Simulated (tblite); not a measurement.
## C5H11BF2S: geometry relaxation

System: C5H11BF2S.
Method: GFN2-xTB geometry optimisation, gas phase (tblite 0.8.0).

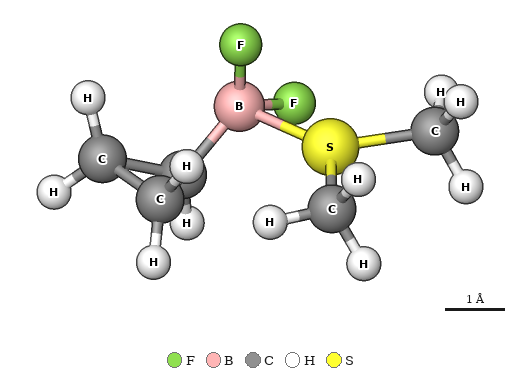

*The input geometry (ball-and-stick view, seen at a tilt).*

Bond lengths as drawn: B–C 1.53 Å, B–F 1.34 to 1.35 Å, B–S 2.01 Å, C–C 1.46 to 1.54 Å, C–H 1.09 to 1.12 Å and C–S 1.79 to 1.80 Å.

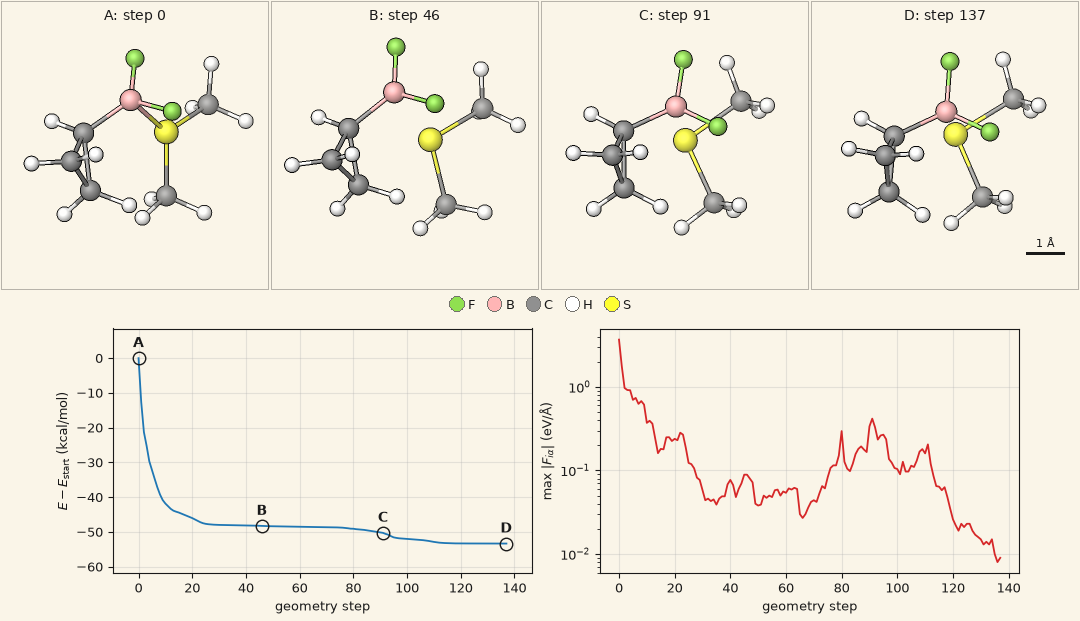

*Frames of the relaxation (ball-and-stick view, seen at a tilt) above the curves, on which the letters mark them (steps are counted from 0).*

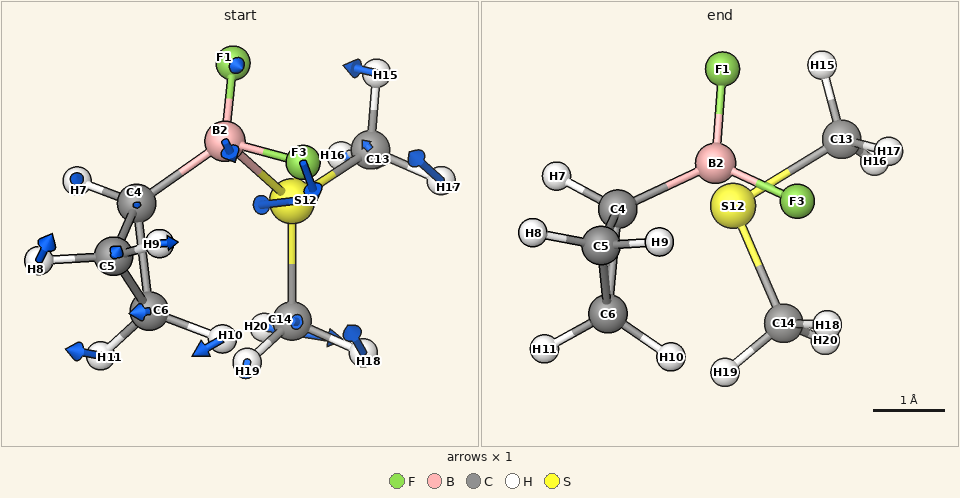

*Before (left) and after (right) the relaxation, at one scale (ball-and-stick view, seen at a tilt). The blue arrows give the displacements, at true length.*

After 137 geometry steps the energy has fallen by 53.3 kcal/mol. The largest force component goes from 3.7 to 0.009 eV/Å. H20 moves most after the best rigid fit: 1.16 Å. Largest moves by element: H 1.16 Å, S 1.13 Å, F 0.80 Å, B 0.46 Å, C 0.35 Å. Among the contacts that change: B2–S12 2.012 → 2.334 Å, B2–C4 1.526 → 1.573 Å, S12–C14 1.786 → 1.817 Å, C13–H15 1.116 → 1.085 Å. Among the angles that change: F1–B2–C4 123.6° → 120.1°, B2–C4–C6 118.4° → 121.8°, S12–C13–H17 112.6° → 109.3°. (Atoms are counted from 1 in the order of the input.)

The input and output of the run follow.

The input
```
{"job": {"kind": "relax", "xc": "GFN2-xTB", "basis": "xTB"}, "charge": 0, "multiplicity": 1}
F      2.792500    -0.232700    -0.272300
B      1.576300     0.192900     0.127500
F      1.612400     1.115200     1.095600
C      0.265200    -0.360600    -0.423200
C     -0.940600     0.546200    -0.470000
C     -0.924700    -0.514800     0.539200
H      0.343900    -1.128400    -1.196800
H     -1.581100     0.436200    -1.342100
H     -0.793100     1.578900    -0.160400
H     -0.771100    -0.225900     1.596200
H     -1.556800    -1.394800     0.403600
S      1.896500    -1.138200     1.601600
C      3.442000    -1.760300     2.295600
C      0.736500    -2.042800     2.614500
H      4.260900    -1.250900     1.733900
H      3.536900    -2.847800     2.153700
H      3.553700    -1.517700     3.351700
H      0.843000    -1.804400     3.685800
H     -0.279700    -1.733000     2.311700
H      0.838900    -3.125000     2.492400
```

The first line tells a small driver script what to run in tblite; the rest is the geometry in Å.

Run as:
```bash
OMP_NUM_THREADS=1 python <driver script> task.json out
```

The program's output
```
step      E/eV     max force
  0    -822.91323    4.931
  1    -823.46058    2.232
  2    -823.83556    1.107
  3    -824.00551    0.995
  4    -824.19854    1.000
  5    -824.30941    0.947
  6    -824.41728    0.979
  7    -824.52387    0.828
  8    -824.61422    0.907
  9    -824.68311    0.777
 10    -824.72660    0.430
 11    -824.75939    0.483
 12    -824.79303    0.409
 13    -824.81581    0.309
 14    -824.82838    0.228
 15    -824.83894    0.275
 16    -824.85230    0.258
 17    -824.86660    0.274
 18    -824.88073    0.274
 19    -824.89373    0.230
 20    -824.90802    0.266
 21    -824.92543    0.265
 22    -824.94335    0.380
 23    -824.95910    0.339
 24    -824.97181    0.207
 25    -824.97987    0.138
 26    -824.98456    0.148
 27    -824.98785    0.135
 28    -824.99030    0.087
 29    -824.99209    0.079
 30    -824.99320    0.061
 31    -824.99384    0.049
 32    -824.99437    0.048
 33    -824.99500    0.045
 34    -824.99566    0.058
 35    -824.99625    0.053
 36    -824.99674    0.056
 37    -824.99725    0.064
 38    -824.99794    0.064
 39    -824.99884    0.078
 40    -824.99979    0.083
 41    -825.00057    0.073
 42    -825.00124    0.065
 43    -825.00196    0.069
 44    -825.00298    0.093
 45    -825.00441    0.114
 46    -825.00602    0.103
 47    -825.00744    0.107
 48    -825.00859    0.095
 49    -825.00942    0.050
 50    -825.00991    0.043
 51    -825.01028    0.044
 52    -825.01071    0.063
 53    -825.01127    0.059
 54    -825.01186    0.062
 55    -825.01232    0.060
 56    -825.01274    0.058
 57    -825.01323    0.060
 58    -825.01444    0.066
 59    -825.01511    0.068
 60    -825.01611    0.064
 61    -825.01696    0.080
 62    -825.01804    0.078
 63    -825.01885    0.068
 64    -825.01922    0.068
 65    -825.01969    0.035
 66    -825.01994    0.033
 67    -825.02036    0.034
 68    -825.02071    0.042
 69    -825.02107    0.042
 70    -825.02139    0.044
 71    -825.02192    0.042
 72    -825.02256    0.060
 73    -825.02342    0.071
 74    -825.02442    0.073
 75    -825.02575    0.085
 76    -825.02769    0.108
 77    -825.03076    0.130
 78    -825.03497    0.138
 79    -825.04000    0.163
 80    -825.04094    0.324
 81    -825.04624    0.148
 82    -825.04914    0.120
 83    -825.05182    0.120
 84    -825.05521    0.144
 85    -825.06037    0.168
 86    -825.06457    0.192
 87    -825.06960    0.197
 88    -825.07453    0.187
 89    -825.08218    0.184
 90    -825.08603    0.362
 91    -825.09210    0.447
 92    -825.10522    0.362
 93    -825.11533    0.261
 94    -825.13347    0.295
 95    -825.14833    0.278
 96    -825.15501    0.242
 97    -825.16011    0.151
 98    -825.16214    0.145
 99    -825.16524    0.149
100    -825.16825    0.123
101    -825.17056    0.097
102    -825.17297    0.139
103    -825.17541    0.112
104    -825.17788    0.106
105    -825.18049    0.116
106    -825.18365    0.132
107    -825.18767    0.136
108    -825.19293    0.170
109    -825.19908    0.186
110    -825.20508    0.183
111    -825.20972    0.239
112    -825.21459    0.160
113    -825.21751    0.089
114    -825.21928    0.075
115    -825.22061    0.073
116    -825.22201    0.069
117    -825.22298    0.072
118    -825.22366    0.058
119    -825.22408    0.044
120    -825.22429    0.028
121    -825.22439    0.023
122    -825.22449    0.021
123    -825.22461    0.024
124    -825.22474    0.028
125    -825.22488    0.033
126    -825.22501    0.028
127    -825.22514    0.022
128    -825.22524    0.022
129    -825.22533    0.021
130    -825.22541    0.018
131    -825.22548    0.018
132    -825.22554    0.018
133    -825.22560    0.016
134    -825.22565    0.016
135    -825.22570    0.012
136    -825.22573    0.011
137    -825.22575    0.009
```

Trajectory as extended XYZ (Å, eV, eV/Å), 5 of the 138 frames kept, from step=0 to step=137
```
20
Properties=species:S:1:pos:R:3:forces:R:3 step=0 energy=-822.91323
F     2.7925   -0.2327   -0.2723    0.7900   1.3420  -1.9420
B     1.5763    0.1929    0.1275    0.7250   0.0650   0.4610
F     1.6124    1.1152    1.0956   -0.2550   2.5610  -1.0990
C     0.2652   -0.3606   -0.4232   -1.1930  -0.0010  -0.5650
C    -0.9406    0.5462   -0.4700   -0.3420   0.6040  -1.0130
C    -0.9247   -0.5148    0.5392    0.2140  -0.1980   0.5440
H     0.3439   -1.1284   -1.1968   -0.1280   0.2420   0.1750
H    -1.5811    0.4362   -1.3421   -0.0160   0.1130   0.2450
H    -0.7931    1.5789   -0.1604   -0.0830  -0.2900  -0.0420
H    -0.7711   -0.2259    1.5962   -0.2740   0.1330  -1.0020
H    -1.5568   -1.3948    0.4036    0.2080   0.3490   0.0270
S     1.8965   -1.1382    1.6016    0.2010  -3.6780   3.2780
C     3.4420   -1.7603    2.2956    1.3210  -0.2320  -0.3390
C     0.7365   -2.0428    2.6145   -1.0660  -0.6880   1.1520
H     4.2609   -1.2509    1.7339   -0.6890  -0.3970   0.3580
H     3.5369   -2.8478    2.1537   -0.1020   0.4120   0.0000
H     3.5537   -1.5177    3.3517   -0.2360   0.0700  -0.1090
H     0.8430   -1.8044    3.6858    0.1080  -0.0290  -0.3720
H    -0.2797   -1.7330    2.3117    0.8020  -0.5530   0.3000
H     0.8389   -3.1250    2.4924    0.0130   0.1760  -0.0580
20
Properties=species:S:1:pos:R:3:forces:R:3 step=34 energy=-824.99566
F     2.6835    0.3491   -0.7464   -0.0130  -0.0040   0.0010
B     1.5119    0.6264   -0.1990    0.0030   0.0280   0.0060
F     1.5650    1.6055    0.6889   -0.0150  -0.0090   0.0230
C     0.1953   -0.0740   -0.6163    0.0100  -0.0300   0.0340
C    -1.1060    0.7011   -0.7149   -0.0280   0.0070   0.0150
C    -0.9237   -0.2675    0.3926   -0.0390   0.0400  -0.0160
H     0.3099   -0.8784   -1.3316   -0.0260  -0.0130  -0.0180
H    -1.7722    0.4452   -1.5248    0.0200   0.0070  -0.0050
H    -1.0819    1.7544   -0.4808    0.0200  -0.0080  -0.0100
H    -0.7693    0.1240    1.3869    0.0190  -0.0290  -0.0300
H    -1.4638   -1.2022    0.3602    0.0450   0.0250   0.0010
S     1.9207   -1.8844    1.6712   -0.0050  -0.0150   0.0210
C     3.5275   -2.0355    2.5038    0.0010   0.0060   0.0050
C     0.8465   -2.4952    3.0071   -0.0130  -0.0060   0.0140
H     4.2391   -1.4649    1.9159   -0.0080  -0.0240  -0.0120
H     3.8290   -3.0793    2.5472   -0.0180   0.0180   0.0110
H     3.4499   -1.6160    3.5033    0.0260   0.0080  -0.0240
H     1.1231   -2.0092    3.9388   -0.0270  -0.0010  -0.0160
H    -0.1718   -2.2323    2.7397    0.0200  -0.0190  -0.0040
H     0.9389   -3.5745    3.0965    0.0290   0.0170   0.0070
20
Properties=species:S:1:pos:R:3:forces:R:3 step=68 energy=-825.02071
F     2.6770    0.3967   -0.7062    0.0030  -0.0110   0.0070
B     1.4998    0.6373   -0.1533    0.0160   0.0030   0.0210
F     1.5421    1.5616    0.7928   -0.0190  -0.0130   0.0020
C     0.1911   -0.0435   -0.6210   -0.0060   0.0320  -0.0260
C    -1.0928    0.7616   -0.7454   -0.0010  -0.0040  -0.0020
C    -0.9637   -0.2341    0.3443   -0.0010   0.0040  -0.0020
H     0.3092   -0.8275   -1.3589    0.0020  -0.0070   0.0160
H    -1.7309    0.5364   -1.5866    0.0050   0.0090   0.0110
H    -1.0531    1.8097   -0.4902    0.0030  -0.0190   0.0000
H    -0.8309    0.1286    1.3514    0.0140  -0.0100   0.0000
H    -1.5104   -1.1615    0.2765   -0.0090   0.0070  -0.0080
S     1.8745   -1.9530    1.6796    0.0070  -0.0360  -0.0050
C     3.5089   -2.0388    2.4623   -0.0200  -0.0050  -0.0050
C     0.8871   -2.5663    3.0769    0.0100   0.0130   0.0120
H     4.2295   -1.7155    1.7199    0.0120   0.0240  -0.0060
H     3.7101   -3.0652    2.7572    0.0200  -0.0010  -0.0010
H     3.5358   -1.3804    3.3263    0.0030   0.0150  -0.0150
H     0.9775   -1.8872    3.9199    0.0090   0.0200  -0.0020
H    -0.1428   -2.6076    2.7430   -0.0280  -0.0090  -0.0050
H     1.2334   -3.5591    3.3499   -0.0210  -0.0120   0.0040
20
Properties=species:S:1:pos:R:3:forces:R:3 step=103 energy=-825.17541
F     2.7719    0.0532   -0.1550   -0.0090   0.0140   0.0000
B     1.5633    0.0145    0.4216   -0.0360  -0.0660  -0.0500
F     1.5344    0.6573    1.5989   -0.0300   0.0220   0.0110
C     0.2649   -0.2503   -0.4103   -0.0920  -0.0610   0.0160
C    -0.8357    0.7794   -0.5392   -0.0440   0.0080  -0.0140
C    -1.0491   -0.4189    0.3170    0.0190   0.0050   0.0300
H     0.3968   -0.8936   -1.2727    0.0150   0.0460  -0.0380
H    -1.3615    0.8387   -1.4829    0.0740   0.0010   0.0640
H    -0.6944    1.7345   -0.0556    0.0040  -0.0210  -0.0060
H    -1.0289   -0.2833    1.3872   -0.0610   0.0360   0.0240
H    -1.7223   -1.1955   -0.0088   -0.0310   0.0100  -0.0610
S     1.8029   -2.2398    1.3520    0.0030  -0.0540   0.0240
C     3.4020   -1.7697    2.0618    0.0240  -0.0430   0.0200
C     0.8136   -2.2864    2.8817    0.0850   0.0180  -0.0180
H     4.0969   -1.7209    1.2320    0.0720  -0.0150  -0.0200
H     3.7226   -2.5146    2.7849   -0.0290   0.0120  -0.0200
H     3.3095   -0.7888    2.5139    0.0290   0.0200   0.0970
H     0.7362   -1.2922    3.3085    0.0400   0.0540  -0.0200
H    -0.1696   -2.6634    2.6297   -0.0400   0.0060  -0.0810
H     1.2981   -2.9676    3.5737    0.0050   0.0090   0.0430
20
Properties=species:S:1:pos:R:3:forces:R:3 step=137 energy=-825.22575
F     2.6906    0.0341   -0.1682   -0.0010   0.0000   0.0000
B     1.5101   -0.1218    0.4611   -0.0060  -0.0010  -0.0040
F     1.4729    0.5473    1.6343   -0.0030   0.0020  -0.0010
C     0.1937   -0.3378   -0.3731    0.0010  -0.0020  -0.0020
C    -0.8225    0.7769   -0.4954    0.0090  -0.0010   0.0000
C    -1.1580   -0.4441    0.2883    0.0030   0.0000  -0.0020
H     0.3163   -0.9368   -1.2690    0.0020  -0.0030   0.0020
H    -1.2936    0.9266   -1.4549    0.0050  -0.0010   0.0060
H    -0.6307    1.6909    0.0456    0.0000  -0.0020   0.0010
H    -1.2027   -0.3520    1.3632   -0.0040  -0.0010  -0.0040
H    -1.8699   -1.1448   -0.1215   -0.0030   0.0050   0.0030
S     1.9252   -2.2451    1.3362   -0.0050   0.0000  -0.0020
C     3.5009   -1.7860    2.1114    0.0020  -0.0010   0.0000
C     0.8590   -2.1846    2.8067    0.0010   0.0010   0.0020
H     4.2284   -1.6932    1.3119    0.0000   0.0060   0.0000
H     3.7980   -2.5670    2.8046   -0.0020  -0.0020   0.0030
H     3.3865   -0.8334    2.6195   -0.0040   0.0020  -0.0050
H     0.8257   -1.1683    3.1866    0.0020   0.0000   0.0050
H    -0.1298   -2.5035    2.4955    0.0000   0.0030  -0.0010
H     1.2516   -2.8652    3.5556    0.0050  -0.0060  -0.0020
```

Summary

```csv
quantity,value
outcome,converged
total energy,−825.2258 eV
hardware,"1 CPU thread, shared host"
wall time,2 s
peak memory,0.37 GiB
```

The bonding changed during the run.

Hardware: one thread of Intel Xeon 6975P-C. The machine was shared with other jobs.
